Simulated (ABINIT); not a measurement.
## KZnF3 (Pm-3m): G0W0 with ABINIT, start to end

Wanted: ground state, empty states, screening and self-energy for KZnF3 (Pm-3m).

Method: LDA and many-body steps on it, plane waves, in ABINIT 10.8.3.

## (1) The structure

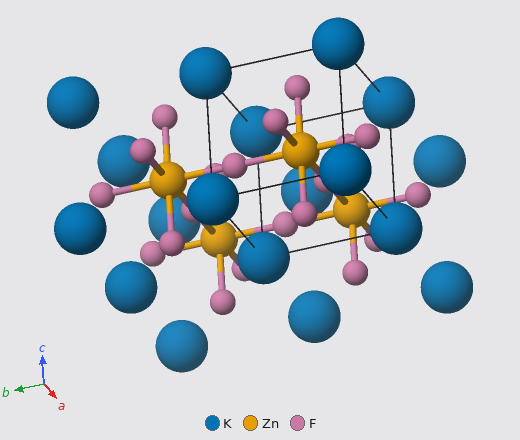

Start, viewed from a free direction; potassium blue, zinc orange, fluorine pink. 2×2×1 cells are drawn. Some periodic images of atoms are drawn too.

The cell and positions come from the Crystallography Open Database and are kept as given unless a step says otherwise.

## (2) Ground state

This step: ABINIT 10.8.3; DFT, LDA, plane waves, norm-conserving pseudopotentials.

The ground-state density comes first.

Input file run.abi:

```
acell 3*1.0 Angstrom
rprim 
  4.050000000000 0.000000000000 0.000000000000
  0.000000000000 4.050000000000 0.000000000000
  0.000000000000 0.000000000000 4.050000000000
ntypat 3
znucl 19 30 9
natom 5
typat 1 2 3 3 3
xred 
  0.000000000000 0.000000000000 0.000000000000
  0.500000000000 0.500000000000 0.500000000000
  0.500000000000 0.500000000000 0.000000000000
  0.000000000000 0.500000000000 0.500000000000
  0.500000000000 0.000000000000 0.500000000000
pp_dirpath "pseudos"
pseudos "K.upf, Zn.upf, F.upf"
ecut 36
ngkpt 6 6 6
nshiftk 1
shiftk 0 0 0
kptopt 1
chksymbreak 0
nband 31
occopt 1
tolvrs 1e-10
nstep 60
prtwf 0
optforces 0
optstress 0
indata_prefix "in"
outdata_prefix "out"
tmpdata_prefix "tmp"
```

Command:

```console
$ OMP_NUM_THREADS=1 mpirun -n 4 abinit run.abi > log
```

Numbers of over 12 decimals in the logs are rounded to 6 here.

Log:

```text
.Version 10.8.3 of ABINIT. v10.8.2 released Aug 2026.

 Symmetries : space group Pm -3 m (#221); Bravais cP (primitive cubic)
================================================================================
 Values of the parameters that define the memory need of the present run
     intxc =       0    ionmov =       0      iscf =       7    lmnmax =       6
     lnmax =       6     mgfft =      45  mpssoang =       3    mqgrid =    3001
     natom =       5  nloc_mem =       1    nspden =       1   nspinor =       1
    nsppol =       1      nsym =      48    n1xccc =    2501    ntypat =       3
    occopt =       1   xclevel =       1
-    mband =          31        mffmem =           1         mkmem =           5
       mpw =        4653          nfft =       91125          nkpt =          20
================================================================================
  Rough estimation (10% accuracy) of disk space for files :
================================================================================

--------------------------------------------------------------------------------
------------- Echo of variables that govern the present computation ------------
--------------------------------------------------------------------------------
 -outvars: echo values of preprocessed input variables --------
            acell      1.8897261259E+00  1.8897261259E+00  1.8897261259E+00 Bohr

      chksymbreak           0
             ecut      3.60000000E+01 Hartree
-          fftalg         312

              ixc       -1012
              kpt      0.00000000E+00  0.00000000E+00  0.00000000E+00
                       1.66666667E-01  0.00000000E+00  0.00000000E+00
                       3.33333333E-01  0.00000000E+00  0.00000000E+00
                       5.00000000E-01  0.00000000E+00  0.00000000E+00
                       1.66666667E-01  1.66666667E-01  0.00000000E+00
                       3.33333333E-01  1.66666667E-01  0.00000000E+00
                       5.00000000E-01  1.66666667E-01  0.00000000E+00
                       3.33333333E-01  3.33333333E-01  0.00000000E+00
                       5.00000000E-01  3.33333333E-01  0.00000000E+00
   [... 9 further rows ...]
                       5.00000000E-01  5.00000000E-01  3.33333333E-01
                       5.00000000E-01  5.00000000E-01  5.00000000E-01
         kptrlatt        6    0    0      0    6    0      0    0    6
          kptrlen      4.59203449E+01
P           mkmem           5
            natom           5
            nband          31
            ngfft          45      45      45
             nkpt          20
            nstep          60
             nsym          48
           ntypat           3
              occ      2.000000  2.000000  2.000000  2.000000  2.000000  2.000000
                       2.000000  2.000000  2.000000  2.000000  2.000000  2.000000
                       2.000000  2.000000  2.000000  2.000000  2.000000  2.000000
                       2.000000  2.000000  2.000000  2.000000  2.000000  2.000000
                       2.000000  0.000000  0.000000  0.000000  0.000000  0.000000
                       0.000000
        optforces           0
        optstress           0
            prtwf           0
            rprim      4.0500000000E+00  0.0000000000E+00  0.0000000000E+00
[...]
spgroup         221

           tolvrs      1.00000000E-10

             xred      0.0000000000E+00  0.0000000000E+00  0.0000000000E+00
[...]
znucl       19.00000   30.00000    9.00000

================================================================================

 chkinp: Checking input parameters for consistency.

================================================================================
== DATASET  1 ==================================================================
-   mpi_nproc: 4, omp_nthreads: 1 (-1 if OMP is not activated)

--- !DatasetInfo
iteration_state: {dtset: 1, }
dimensions: {natom: 5, nkpt: 20, mband: 31, nsppol: 1, nspinor: 1, nspden: 1, mpw: 4653, }
cutoff_energies: {ecut:  36.0, pawecutdg:  -1.0, }
electrons: {nelect:   5.00000000E+01, charge:   0.00000000E+00, occopt:   1.00000000E+00, tsmear:   1.00000000E-02, }

 Real(R)+Recip(G) space primitive vectors, cartesian coordinates (Bohr,Bohr^-1):
 R(1)=  7.6533908  0.0000000  0.0000000  G(1)=  0.1306610  0.0000000  0.0000000
 R(2)=  0.0000000  7.6533908  0.0000000  G(2)=  0.0000000  0.1306610  0.0000000
 R(3)=  0.0000000  0.0000000  7.6533908  G(3)=  0.0000000  0.0000000  0.1306610
 Unit cell volume ucvol=  4.4829270E+02 bohr^3
 Angles (23,13,12)=  9.00000000E+01  9.00000000E+01  9.00000000E+01 degrees

 getcut: wavevector=  0.0000  0.0000  0.0000  ngfft=  45  45  45
         ecut(hartree)=     36.000   => boxcut(ratio)=   2.12854

--- Pseudopotential description ------------------------------------------------
- K Generated using ONCVPSP code by D. R. Hamann
- 19.00000   9.00000  180309                  znucl, zion, pspdat
12 -1012 2 -1 2170                            pspcod,pspxc,lmax,lloc,mmax
     nproj     2     2     2
  pspatm : epsatm=    8.21740868
         --- l  ekb(1:nproj) -->
[...]
pspatm: atomic psp has been read  and splines computed

- Zn Generated using ONCVPSP code by D. R. Hamann
- 30.00000  20.00000  180309                  znucl, zion, pspdat
12 -1012 2 -1 1296                            pspcod,pspxc,lmax,lloc,mmax
     nproj     2     2     2
  pspatm : epsatm=   26.73031766
         --- l  ekb(1:nproj) -->
[...]
pspatm: atomic psp has been read  and splines computed

- F Generated using ONCVPSP code by D. R. Hamann
-  9.00000   7.00000  201202                  znucl, zion, pspdat
12 -1012 2 -1 824                             pspcod,pspxc,lmax,lloc,mmax
     nproj     2     2     1
  pspatm : epsatm=    4.94580260
         --- l  ekb(1:nproj) -->
[...]
2   -2.364936
 pspatm: atomic psp has been read  and splines computed

   2.48925671E+03                                ecore*ucvol(ha*bohr**3)
--------------------------------------------------------------------------------

_setup2: Arith. and geom. avg. npw (full set) are    4622.745    4622.720

================================================================================

--- !BeginCycle
iteration_state: {dtset: 1, }
solver: {iscf: 7, nstep: 60, nline: 4, wfoptalg: 0, }
tolerances: {tolvrs: 1.00E-10, }

     iter   Etot(hartree)      deltaE(h)  residm     vres2
 ETOT  1  -310.53356137766    -3.105E+02 2.964E-01 4.027E+03
 ETOT  2  -311.77448811128    -1.241E+00 3.123E-02 4.410E+03
 ETOT  3  -312.71263083447    -9.381E-01 5.375E-02 6.258E+02
 ETOT  4  -312.75499574375    -4.236E-02 8.028E-03 3.443E+02
 ETOT  5  -312.77311291974    -1.812E-02 6.558E-03 1.655E+02
 ETOT  6  -312.78766854589    -1.456E-02 2.142E-03 4.398E+01
 ETOT  7  -312.79233177459    -4.663E-03 2.073E-03 7.373E-03
 ETOT  8  -312.79233805352    -6.279E-06 1.794E-03 5.824E-03
 ETOT  9  -312.79233856930    -5.158E-07 1.321E-03 1.160E-03
 ETOT 10  -312.79233871907    -1.498E-07 8.599E-04 1.954E-06
 ETOT 11  -312.79233871956    -4.857E-10 1.339E-03 1.889E-07
 ETOT 12  -312.79233871962    -5.576E-11 1.080E-03 5.063E-09
 ETOT 13  -312.79233871960     1.086E-11 7.781E-04 5.734E-11

 At SCF step   13       vres2   =  5.73E-11 < tolvrs=  1.00E-10 =>converged.

--- !ResultsGS
iteration_state: {dtset: 1, }
comment   : Summary of ground state results
lattice_vectors:
- [  7.6533908,   0.0000000,   0.0000000, ]
- [  0.0000000,   7.6533908,   0.0000000, ]
- [  0.0000000,   0.0000000,   7.6533908, ]
lattice_lengths: [   7.65339,    7.65339,    7.65339, ]
lattice_angles: [ 90.000,  90.000,  90.000, ] # degrees, (23, 13, 12)
lattice_volume:   4.4829270E+02
convergence: {deltae:  1.086E-11, res2:  5.734E-11, residm:  7.781E-04, diffor:  0.000E+00, }
etotal    :  -3.12792339E+02
entropy   :   0.00000000E+00
fermie    :   5.79883345E-02
cartesian_stress_tensor: null
pressure_GPa: null
xred      :
- [  0.0000E+00,   0.0000E+00,   0.0000E+00,  K]
- [  5.0000E-01,   5.0000E-01,   5.0000E-01, Zn]
- [  5.0000E-01,   5.0000E-01,   0.0000E+00,  F]
- [  0.0000E+00,   5.0000E-01,   5.0000E-01,  F]
- [  5.0000E-01,   0.0000E+00,   5.0000E-01,  F]
cartesian_forces: null
force_length_stats: {min: null, max: null, mean: null, }

 Integrated electronic density in atomic spheres:
 ------------------------------------------------
 Atom  Sphere_radius  Integrated_density
[...]
================================================================================

 ----iterations are completed or convergence reached----

 Mean square residual over all n,k,spin=   39.557E-07; max=  77.810E-05
 reduced coordinates (array xred) for    5 atoms
       0.000000000000      0.000000000000      0.000000000000
       0.500000000000      0.500000000000      0.500000000000
       0.500000000000      0.500000000000      0.000000000000
       0.000000000000      0.500000000000      0.500000000000
       0.500000000000      0.000000000000      0.500000000000
 rms dE/dt=  0.0000E+00; max dE/dt=  0.0000E+00; dE/dt below (all hartree)
    1       0.000000000000      0.000000000000      0.000000000000
    2       0.000000000000      0.000000000000      0.000000000000
    3       0.000000000000      0.000000000000      0.000000000000
    4       0.000000000000      0.000000000000      0.000000000000
    5       0.000000000000      0.000000000000      0.000000000000

 cartesian coordinates (angstrom) at end:
    1      0.000000     0.000000     0.000000
    2      2.025000     2.025000     2.025000
    3      2.025000     2.025000     0.000000
    4      0.000000     2.025000     2.025000
    5      2.025000     0.000000     2.025000
 length scales=  1.889726125908  1.889726125908  1.889726125908 bohr
              =  1.000000000000  1.000000000000  1.000000000000 angstroms
 prteigrs : about to open file out_EIG
 Fermi (or HOMO) energy (hartree) =   0.05799   Average Vxc (hartree)=  -0.39668
 Eigenvalues (hartree) for nkpt=  20  k points:
 kpt#   1, nband= 31, wtk=  0.00463, kpt=  0.0000  0.0000  0.0000 (reduced coord)
  -4.41030   -2.74294   -2.74294   -2.74294   -0.91364   -0.71437   -0.68987   -0.68987
  -0.31435   -0.31435   -0.31435   -0.09118   -0.09118   -0.09118   -0.07225   -0.07225
  -0.07225   -0.05912   -0.05912   -0.01185   -0.01185   -0.01185   -0.00439   -0.00439
  -0.00439    0.19528    0.37504    0.37504    0.39610    0.46386    0.46386
 prteigrs : prtvol=0 or 1, do not print more k-points.

--- !EnergyTerms
iteration_state     : {dtset: 1, }
comment             : Components of total free energy in Hartree
kinetic             :  1.51372383152334E+02
hartree             :  1.22547538114097E+02
xc                  : -4.46668779229070E+01
Ewald energy        : -1.66106594764078E+02
psp_core            :  5.55274863810579E+00
local_psp           : -3.29276909130707E+02
non_local_psp       : -5.22146268064490E+01
total_energy        : -3.12792338719605E+02
total_energy_eV     : -8.51151314368289E+03
band_energy         : -3.45539911517824E+01

== END DATASET(S) ==============================================================
================================================================================

 -outvars: echo values of variables after computation  --------
           etotal     -3.1279233872E+02
            nband          31
             nkpt          20
          spgroup         221
 [... the other variables as echoed above ...]

 Calculation completed.
```

Wall time 35 s (4 MPI ranks of Arm Neoverse V2, shared host); peak memory 0.35 GiB.

Numbers from this step:

- total energy: -8511.5131 eV
- gap: 3.736 eV
- k of the valence top: 0.5, 0.5, 0.5
- k of the conduction bottom: 0, 0, 0
- least direct gap: 5.433 eV

The gap is indirect, with the least direct gap 1.70 eV higher.

(Continued in part 2 of 3.)

[Paths, hosts, dates, memory and timing lines, banners, echoed tables and standing remarks are left out of the program output.]

[Logs are printed without paths, hosts, clocks, repeated set-up lines and the standing remarks that a program may print on its own settings, such as how far it seeks lower states.]

[Runs of the session that timed out or met a known fault of the program may be left out.]

[Hosts, paths, dates, database ids (printed as entryN), source tags and the programs' standing remarks are cut or masked in the printed files.]

[G0W0 gaps are taken among the corrected bands and points alone; a level outside them can change the order at an edge.]

[Where the unnamed code stands beside ABINIT at settings called matched, ABINIT's density can come from a denser mesh and the files from another edition; pairs whose starting gaps differed by over 0.03 eV were left out, so agreement reads better than it is.]
